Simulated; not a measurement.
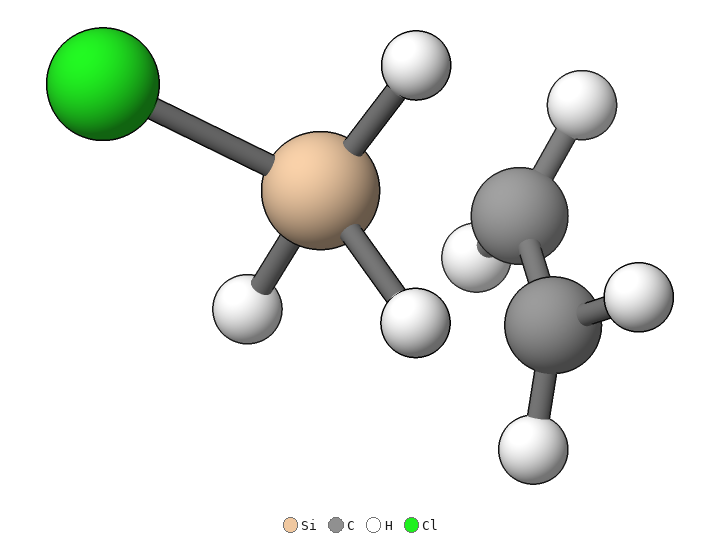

Computed geometry: PBE0-D4/def2-TZVP saddle-point search. Method: RKS PBE0-D4/def2-TZVPP.

What does the calculation give?

The species is C₂H₇ClSi.
- HOMO energy (Kohn–Sham orbital): −7.61 eV
- LUMO energy (Kohn–Sham orbital): −1.48 eV
- HOMO–LUMO gap: 6.12 eV

Run time: the PBE0-D4/def2-TZVPP run behind this (11 atoms in its input) took 2.5 s of wall time on 4 threads of Arm Neoverse V2. The host was shared, so the time is rough. The program was a development build.
